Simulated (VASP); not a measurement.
# Pb/SnS2/Pb: a layered stack

Aim: relax the stack and read the potential and the states layer by layer.

Program: VASP 6.6.1. Level of theory: PBE; plane waves and PAW (Pb, S, Sn). Results are calculated unless marked as measured.

### 1. The structure

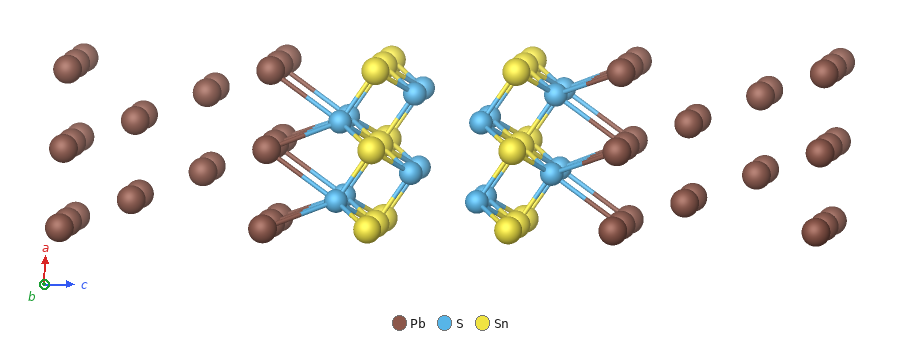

The starting structure, seen from the side, with the c axis across the page (lead brown, sulfur blue, tin yellow). 2×2×1 cells are drawn. Bonds to atoms that aren't drawn are left out. Some periodic images of atoms are drawn too.

The cell holds 14 atoms: 8 Pb, 4 S and 2 Sn. Its edges and angles: a = 3.680 Å, b = 3.680 Å, c = 47.662 Å, α = 90.0°, β = 90.0°, γ = 120.0°. It derives from  (Pb/SnS2/Pb). Vacuum lies along c.

Coordinates:

```
Pb S Sn
1.0
     3.68000    0.00000    0.00000
    -1.84000    3.18697    0.00000
     0.00000    0.00000   47.66176
Pb S Sn
8 4 2
Direct
  0.00000 0.00000 0.16785
  0.33333 0.66667 0.22730
  0.66667 0.33333 0.28676
  0.00000 0.00000 0.34621
  0.00000 0.00000 0.65379
  0.33333 0.66667 0.71324
  0.66667 0.33333 0.77270
  0.00000 0.00000 0.83215
  0.33333 0.66667 0.40705
  0.66667 0.33333 0.46916
  0.33333 0.66667 0.53084
  0.66667 0.33333 0.59295
  0.00000 0.00000 0.43811
  0.00000 0.00000 0.56189
```

### 2. Surface relaxation

All atoms relax at the fixed cell.

INCAR

```
SYSTEM = SnPb4S2
PREC = Normal
ENCUT = 300
EDIFF = 1E-05
NELM = 120
ISMEAR = -1
SIGMA = 0.1
LREAL = Auto
ALGO = Fast
GGA = PE
NBANDS = 46
LORBIT = 11
LWAVE = .FALSE.
LCHARG = .FALSE.
KPAR = 4
IBRION = 2
NSW = 60
ISIF = 2
EDIFFG = -0.03
POTIM = 0.4
MAXMIX = 40
IDIPOL = 3
LDIPOL = .TRUE.
DIPOL = 0.5 0.5 0.5
```

POSCAR

```
SnPb4S2
1.0
    3.6800000000      0.0000000000      0.0000000000
   -1.8400000000      3.1869734859      0.0000000000
    0.0000000000      0.0000000000     47.6617617562
Pb S Sn
8 4 2
Direct
    0.0000000000      0.0000000000      0.1678494396
    0.3333333300      0.6666666700      0.2273022767
    0.6666666700      0.3333333300      0.2867551139
    0.0000000000      0.0000000000      0.3462079510
    0.0000000000      0.0000000000      0.6537920490
    0.3333333300      0.6666666700      0.7132448861
    0.6666666700      0.3333333300      0.7726977233
    0.0000000000      0.0000000000      0.8321505604
    0.3333333300      0.6666666700      0.4070533728
    0.6666666700      0.3333333300      0.4691576655
    0.3333333300      0.6666666700      0.5308423345
    0.6666666700      0.3333333300      0.5929466272
    0.0000000000      0.0000000000      0.4381055192
    0.0000000000      0.0000000000      0.5618944808
```

KPOINTS

```
Automatic mesh
0
Gamma
8 8 1
0 0 0
```

Potentials, in the order of the species: Pb, S and Sn (PBE family, release 64).

Started as:

```
$ mpirun -np 4 vasp_std
```

Log:

```text
[banner, memory and clock lines left out]
running    4 mpi-ranks, on    1 nodes
 distrk:  each k-point on    1 cores,    4 groups
 distr:  one band on    1 cores,    1 groups

 POSCAR found type information on POSCAR PbS Sn
 POSCAR found :  3 types and      14 ions
 LDA part: xc-table for (Slater+PW92), standard interpolation
 POSCAR, INCAR and KPOINTS ok, starting setup
 FFT: planning ... GRIDC
 FFT: planning ... GRID_SOFT
 FFT: planning ... GRID
 WAVECAR not read
 entering main loop
       N       E                     dE             d eps       ncg     rms          rms(c)
DAV:   1     0.293491429934E+03    0.29349E+03   -0.15519E+04   936   0.686E+02
DAV:   2    -0.134083051903E+02   -0.30690E+03   -0.29208E+03  1228   0.147E+02
DAV:   3    -0.538442891619E+02   -0.40436E+02   -0.39564E+02  1154   0.590E+01
DAV:   4    -0.556911940113E+02   -0.18469E+01   -0.18328E+01  1258   0.136E+01
DAV:   5    -0.557550408095E+02   -0.63847E-01   -0.63804E-01  1286   0.242E+00    0.165E+01
RMM:   6    -0.652170327515E+02   -0.94620E+01   -0.50202E+00   955   0.377E+00    0.166E+01
RMM:   7    -0.707483493365E+02   -0.55313E+01   -0.10324E+01  1028   0.474E+00    0.172E+01
RMM:   8    -0.602558633908E+02    0.10492E+02   -0.93648E+00  1020   0.434E+00    0.869E+00
RMM:   9    -0.564951116412E+02    0.37608E+01   -0.47157E+00   998   0.354E+00    0.583E+00
RMM:  10    -0.545798591552E+02    0.19153E+01   -0.69212E-01   948   0.196E+00    0.317E+00
RMM:  11    -0.544516180248E+02    0.12824E+00   -0.36309E-01  1048   0.113E+00    0.244E+00
RMM:  12    -0.543610720131E+02    0.90546E-01   -0.14647E-01  1070   0.718E-01    0.171E+00
RMM:  13    -0.543142882075E+02    0.46784E-01   -0.37927E-01  1108   0.105E+00    0.524E-01
RMM:  14    -0.543042153220E+02    0.10073E-01   -0.22977E-02  1019   0.437E-01    0.358E-01
RMM:  15    -0.543020132934E+02    0.22020E-02   -0.68034E-03   987   0.226E-01    0.187E-01
RMM:  16    -0.543015062544E+02    0.50704E-03   -0.58900E-03   956   0.161E-01    0.714E-02
RMM:  17    -0.543014280737E+02    0.78181E-04   -0.93424E-04   986   0.822E-02    0.479E-02
RMM:  18    -0.543013315602E+02    0.96513E-04   -0.24155E-04   928   0.425E-02    0.227E-02
RMM:  19    -0.543013450235E+02   -0.13463E-04   -0.13395E-04   895   0.260E-02    0.154E-02
RMM:  20    -0.543013557448E+02   -0.10721E-04   -0.20396E-05   642   0.130E-02    0.158E-02
RMM:  21    -0.543013635300E+02   -0.77852E-05   -0.31514E-05   740   0.138E-02
   1 F= -.54301364E+02 E0= -.54207793E+02  d E =-.543014E+02
 curvature:   0.00 expect dE= 0.000E+00 dE for cont linesearch  0.000E+00
 trial: gam= 0.00000 g(F)=  0.615E-01 g(S)=  0.000E+00 ort = 0.000E+00 (trialstep = 0.100E+01)
 search vector abs. value=  0.615E-01
 bond charge predicted
       N       E                     dE             d eps       ncg     rms          rms(c)
DAV:   1    -0.543358097875E+02   -0.34454E-01   -0.13408E+00  1072   0.342E+00    0.895E-01
RMM:   2    -0.543424209279E+02   -0.66111E-02   -0.11242E-01   930   0.110E+00    0.577E-01
RMM:   3    -0.543418221757E+02    0.59875E-03   -0.38625E-02   967   0.592E-01    0.385E-01
RMM:   4    -0.543412856684E+02    0.53651E-03   -0.67172E-03  1022   0.275E-01    0.300E-01
RMM:   5    -0.543396268972E+02    0.16588E-02   -0.58294E-03   938   0.190E-01    0.104E-01
RMM:   6    -0.543397362826E+02   -0.10939E-03   -0.10642E-03   927   0.104E-01    0.460E-02
RMM:   7    -0.543397456494E+02   -0.93668E-05   -0.25884E-04   968   0.473E-02    0.305E-02
RMM:   8    -0.543397798632E+02   -0.34214E-04   -0.88167E-05   823   0.256E-02    0.308E-02
RMM:   9    -0.543397559552E+02    0.23908E-04   -0.15658E-04   857   0.219E-02    0.133E-02
RMM:  10    -0.543397544983E+02    0.14569E-05   -0.41728E-05   732   0.150E-02
   2 F= -.54339754E+02 E0= -.54244181E+02  d E =-.383910E-01
[... from here on, the cycles between the ionic steps are left out ...]
   3 F= -.54341961E+02 E0= -.54245722E+02  d E =-.405976E-01
   4 F= -.54352630E+02 E0= -.54255668E+02  d E =-.106686E-01
   5 F= -.54361512E+02 E0= -.54263064E+02  d E =-.195507E-01
   6 F= -.54364876E+02 E0= -.54266339E+02  d E =-.336442E-02
   7 F= -.54368090E+02 E0= -.54269454E+02  d E =-.657856E-02
   8 F= -.54368621E+02 E0= -.54269838E+02  d E =-.710930E-02
   9 F= -.54369606E+02 E0= -.54270883E+02  d E =-.809421E-02
  10 F= -.54371783E+02 E0= -.54273674E+02  d E =-.217687E-02
  11 F= -.54371811E+02 E0= -.54273741E+02  d E =-.220485E-02
  12 F= -.54374577E+02 E0= -.54276768E+02  d E =-.276586E-02
  13 F= -.54381689E+02 E0= -.54284594E+02  d E =-.987790E-02
  14 F= -.54385672E+02 E0= -.54289732E+02  d E =-.138611E-01
  15 F= -.54385241E+02 E0= -.54288870E+02  d E =-.134297E-01
  16 F= -.54388678E+02 E0= -.54292151E+02  d E =-.343705E-02
  17 F= -.54395184E+02 E0= -.54297893E+02  d E =-.994304E-02
  18 F= -.54395621E+02 E0= -.54298138E+02  d E =-.103801E-01
  19 F= -.54395690E+02 E0= -.54297822E+02  d E =-.104495E-01
  20 F= -.54395878E+02 E0= -.54298190E+02  d E =-.106375E-01
  21 F= -.54395861E+02 E0= -.54298101E+02  d E =-.106208E-01
  22 F= -.54395886E+02 E0= -.54298159E+02  d E =-.106455E-01
  23 F= -.54396825E+02 E0= -.54299027E+02  d E =-.939047E-03
  24 F= -.54396814E+02 E0= -.54299034E+02  d E =-.927540E-03
  25 F= -.54396846E+02 E0= -.54299065E+02  d E =-.959734E-03
  26 F= -.54396854E+02 E0= -.54299065E+02  d E =-.968390E-03
  27 F= -.54397402E+02 E0= -.54299398E+02  d E =-.547172E-03
  28 F= -.54398792E+02 E0= -.54300253E+02  d E =-.193801E-02
  29 F= -.54399905E+02 E0= -.54300179E+02  d E =-.305095E-02
  30 F= -.54400300E+02 E0= -.54300519E+02  d E =-.394993E-03
  31 F= -.54401215E+02 E0= -.54301271E+02  d E =-.130970E-02
  32 F= -.54402718E+02 E0= -.54302442E+02  d E =-.281250E-02
  33 F= -.54401572E+02 E0= -.54300649E+02  d E =-.166631E-02
  34 F= -.54402356E+02 E0= -.54301713E+02  d E =-.245087E-02
  35 F= -.54402928E+02 E0= -.54302463E+02  d E =-.302268E-02
  36 F= -.54403076E+02 E0= -.54302699E+02  d E =-.317085E-02
  37 F= -.54403083E+02 E0= -.54302665E+02  d E =-.317721E-02
  38 F= -.54403642E+02 E0= -.54303113E+02  d E =-.559658E-03
  39 F= -.54404627E+02 E0= -.54303770E+02  d E =-.154445E-02
  40 F= -.54404761E+02 E0= -.54303819E+02  d E =-.167824E-02
  41 F= -.54404288E+02 E0= -.54303064E+02  d E =-.120584E-02
  42 F= -.54404476E+02 E0= -.54303401E+02  d E =-.139376E-02
  43 F= -.54404785E+02 E0= -.54303533E+02  d E =-.308454E-03
  44 F= -.54404860E+02 E0= -.54303562E+02  d E =-.383623E-03
  45 F= -.54405027E+02 E0= -.54303611E+02  d E =-.550183E-03
  46 F= -.54405349E+02 E0= -.54303700E+02  d E =-.872396E-03
 curvature: -15.98 expect dE=-0.508E-02 dE for cont linesearch -0.346E-04
 trial: gam= 0.59697 g(F)=  0.318E-03 g(S)=  0.000E+00 ort = 0.543E-04 (trialstep = 0.185E+01)
 search vector abs. value=  0.868E-03
 bond charge predicted
       N       E                     dE             d eps       ncg     rms          rms(c)
DAV:   1    -0.544054478212E+02   -0.99854E-04   -0.67367E-02   920   0.783E-01    0.135E-01
RMM:   2    -0.544057387228E+02   -0.29090E-03   -0.38858E-03   921   0.216E-01    0.720E-02
RMM:   3    -0.544057599375E+02   -0.21215E-04   -0.55721E-04   940   0.936E-02    0.625E-02
RMM:   4    -0.544057914033E+02   -0.31466E-04   -0.16437E-04   939   0.449E-02    0.735E-02
RMM:   5    -0.544058079309E+02   -0.16528E-04   -0.60196E-05   782   0.213E-02    0.717E-02
RMM:   6    -0.544058147224E+02   -0.67916E-05   -0.12321E-05   595   0.113E-02
  47 F= -.54405815E+02 E0= -.54303824E+02  d E =-.465989E-03
 trial-energy change:   -0.000466  1 .order   -0.000440   -0.000648   -0.000232
 step:   2.8745(harm=  2.8745)  dis= 0.00808  next Energy=   -54.405853 (dE=-0.504E-03)
 reached required accuracy - stopping structural energy minimisation
```

It took 8.8 min on 4 MPI ranks of AMD EPYC 7R43, shared host; peak memory 1.1 GiB; 35 min of CPU time.

The logs omit lines about the potential files and the build; timing stands in the text.

OUTCAR, selected parts (step 2):

```text
ion  position               nearest neighbor table
   1  0.000  0.000  0.168-   2 3.54   2 3.54   2 3.54
   2  0.333  0.667  0.227-   1 3.54   3 3.54   3 3.54   1 3.54   1 3.54   3 3.54
   3  0.667  0.333  0.287-   4 3.54   2 3.54   2 3.54   4 3.54   4 3.54   2 3.54
   4  0.000  0.000  0.346-   3 3.54   3 3.54   3 3.54
   5  0.000  0.000  0.654-   6 3.54   6 3.54   6 3.54
   6  0.333  0.667  0.713-   5 3.54   7 3.54   7 3.54   5 3.54   5 3.54   7 3.54
   7  0.667  0.333  0.773-   8 3.54   6 3.54   6 3.54   8 3.54   8 3.54   6 3.54
   8  0.000  0.000  0.832-   7 3.54   7 3.54   7 3.54
   9  0.333  0.667  0.407-  13 2.59  13 2.59  13 2.59
  10  0.667  0.333  0.469-  13 2.59  13 2.59  13 2.59
  11  0.333  0.667  0.531-  14 2.59  14 2.59  14 2.59
  12  0.667  0.333  0.593-  14 2.59  14 2.59  14 2.59
  13  0.000  0.000  0.438-  10 2.59   9 2.59  10 2.59  10 2.59   9 2.59   9 2.59
  14  0.000  0.000  0.562-  11 2.59  12 2.59  11 2.59  11 2.59  12 2.59  12 2.59

  LATTYP: Found a hexagonal cell.
 ALAT       =     3.6800000000
 C/A-ratio  =    12.9515656946

 Subroutine GETGRP returns: Found 12 space group operations
 (whereof 12 operations were pure point group operations)

The static configuration has the point symmetry D_3d.

 Found     10 irreducible k-points:

   k-points           NKPTS =     10   k-points in BZ     NKDIM =     10   number of bands    NBANDS=     46

   dimension x,y,z NGX =    16 NGY =   16 NGZ =  210
   dimension x,y,z NGXF=    32 NGYF=   32 NGZF=  420

   ENCUT  =  300.0 eV  22.05 Ry    4.70 a.u.   5.20  5.20 67.31*2*pi/ulx,y,z

   NELECT =      64.0000    total number of electrons

 k-points in reciprocal lattice and weights: Automatic mesh
   0.00000000  0.00000000  0.00000000       0.016
   0.12500000  0.00000000  0.00000000       0.094
   0.25000000  0.00000000  0.00000000       0.094
   0.37500000 -0.00000000  0.00000000       0.094
   0.50000000  0.00000000  0.00000000       0.047
   0.12500000  0.12500000  0.00000000       0.094
   0.25000000  0.12500000  0.00000000       0.188
   0.37500000  0.12500000  0.00000000       0.188
   0.25000000  0.25000000  0.00000000       0.094
   0.37500000  0.25000000  0.00000000       0.094

 dipolmoment           0.000000      0.000000      0.000000 electrons x Angstroem

 average (electrostatic) potential at core
       1 -45.6356       2 -45.5343       3 -45.5236       4 -45.7572       5 -45.7572
       6 -45.5236       7 -45.5343       8 -45.6356       9 -89.8028      10 -89.7592
      11 -89.7592      12 -89.8028      13 -47.9872      14 -47.9872

 E-fermi :   2.1293

 k-point     1 :       0.0000    0.0000    0.0000
  band No.  band energies     occupation
    ...
     24       0.3993      2.00000
     25       0.4290      2.00000
     26       0.4290      2.00000
     27       1.4159      1.99841
     28       1.6085      1.98911
     29       2.7962      0.00254
     30       3.1542      0.00007
     31       4.1815      0.00000
     32       4.2174      0.00000
     33       4.6242      0.00000
    ...

 k-point     2 :       0.1250    0.0000    0.0000
  band No.  band energies     occupation
    ...
     24       0.0965      2.00000
     25       0.4585      2.00000
     26       0.5007      2.00000
     27       1.7464      1.95745
     28       1.8048      1.92497
     29       3.1696      0.00006
     30       3.3397      0.00001
     31       4.1087      0.00000
     32       4.1278      0.00000
     33       4.8161      0.00000
    ...

 k-point     3 :       0.2500    0.0000    0.0000
  band No.  band energies     occupation
    ...
     26       0.4153      2.00000
     27       1.4028      1.99860
     28       1.4069      1.99854
     29       2.1217      1.03783
     30       2.1328      0.98251
     31       2.4580      0.07204
     32       2.4836      0.05624
     33       2.8784      0.00111
     34       3.0179      0.00028
     35       3.6081      0.00000
    ...

  Total       -2.6561543     -2.6561543      0.8549442      0.0000000     -0.0000000      0.0000000
  in kB       -7.6132050     -7.6132050      2.4504847      0.0000000     -0.0000000      0.0000000
  external PRESSURE =      -4.2586418 kB  Pullay stress =       0.0000000 kB

  energy-cutoff  :      300.00
  volume of cell :      558.98
      direct lattice vectors                 reciprocal lattice vectors
     3.680000000  0.000000000  0.000000000     0.271739130  0.156888660  0.000000000
    -1.840000000  3.186973486  0.000000000     0.000000000  0.313777320  0.000000000
     0.000000000  0.000000000 47.661761756     0.000000000  0.000000000  0.020981180

 POSITION                                       TOTAL-FORCE (eV/Angst)
 -----------------------------------------------------------------------------------
      0.00000      0.00000      8.05283         0.000000     -0.000000     -0.007354
     -0.00000      2.12465     10.75728         0.000000      0.000000     -0.014964
      1.84000      1.06232     13.61258         0.000000     -0.000000     -0.015818
      3.68000      0.00000     16.38120         0.000000     -0.000000     -0.024400
      0.00000      0.00000     31.28056         0.000000     -0.000000      0.024400
     -0.00000      2.12465     34.04919        -0.000000      0.000000      0.015818
      1.84000      1.06232     36.90448        -0.000000     -0.000000      0.014964
      0.00000      0.00000     39.60893         0.000000     -0.000000      0.007354
     -0.00000      2.12465     19.14685         0.000000     -0.000000      0.003579
      1.84000      1.06232     22.17965        -0.000000     -0.000000      0.017268
     -0.00000      2.12465     25.48211         0.000000     -0.000000     -0.017268
      1.84000      1.06232     28.51491        -0.000000      0.000000     -0.003579
      0.00000      0.00000     20.70893         0.000000     -0.000000     -0.005050
     -0.00000      0.00000     26.95283         0.000000      0.000000      0.005050
 -----------------------------------------------------------------------------------
    total drift:                                0.000000     -0.000000      0.000000

  FREE ENERGIE OF THE ION-ELECTRON SYSTEM (eV)
  ---------------------------------------------------
  free  energy   TOTEN  =       -54.4058147224 eV

  energy  without entropy=      -54.2018329024  energy(sigma->0) =      -54.30382381

 reached required accuracy - stopping structural energy minimisation

 vacuum level on the upper side and lower side of the slab         6.003         6.003

 total charge
# of ion       s       p       d       tot
------------------------------------------
    1        1.728   1.220   0.042   2.990
    2        1.744   1.266   0.059   3.069
    3        1.731   1.278   0.056   3.065
    4        1.746   1.137   0.053   2.937
    5        1.746   1.137   0.053   2.937
    6        1.731   1.278   0.056   3.065
    7        1.744   1.266   0.059   3.069
    8        1.728   1.220   0.042   2.990
    9        1.366   2.327   0.000   3.693
   10        1.367   2.327   0.000   3.694
   11        1.367   2.327   0.000   3.694
   12        1.366   2.327   0.000   3.693
   13        1.293   1.473   0.353   3.119
   14        1.293   1.473   0.353   3.119
--------------------------------------------------
tot         21.952  22.055   1.128  45.135

[... 3 further parts left out ...]
```

CONTCAR:

```
SnPb4S2
   1.00000000000000
     3.6800000000000002    0.0000000000000000    0.0000000000000000
    -1.8400000000000001    3.1869734858999998    0.0000000000000000
     0.0000000000000000    0.0000000000000000   47.6617617562000007
  Pb              S               Sn
     8     4     2
Direct
     0.0000000000000000    0.0000000000000000    0.1689578192100967
     0.3333333300000021    0.6666666699999979    0.2257004430543238
     0.6666666699999979    0.3333333300000021    0.2856079201706068
     1.0000000000000000    0.0000000000000000    0.3436969418404220
     0.0000000000000000    0.0000000000000000    0.6563030581595781
     0.3333333300000021    0.6666666699999979    0.7143920798293933
     0.6666666699999979    0.3333333300000021    0.7742995569456760
     0.0000000000000000    0.0000000000000000    0.8310421807899036
     0.3333333300000021    0.6666666699999979    0.4017235160113424
     0.6666666699999979    0.3333333300000021    0.4653551979099174
     0.3333333300000021    0.6666666699999979    0.5346448020900820
     0.6666666699999979    0.3333333300000021    0.5982764839886575
     0.0000000000000000    0.0000000000000000    0.4344977667890321
     0.0000000000000000    0.0000000000000000    0.5655022332109676
```

The data sets Pb and Sn keep the semicore shell frozen, which is cheaper and a little less accurate. The run keeps the 12 symmetry operations of its start, so it cannot find a distortion of lower symmetry.

(Continued in part 2 of 3.)

[Lines on the potential files, build, host, timing and source positions are cut from VASP's logs without a mark.]

[Logs are printed without paths, hosts, clocks, repeated set-up lines and the standing remarks that a program may print on its own settings, such as how far it seeks lower states.]

[Hosts, paths, dates, database ids (printed as entryN), source tags and the programs' standing remarks are cut or masked in the printed files.]

[Runs that stopped without an error message from VASP are left out.]

[In band tables of VASP the shares of atoms and orbitals are scaled to a sum of 1 inside the atoms' spheres.]
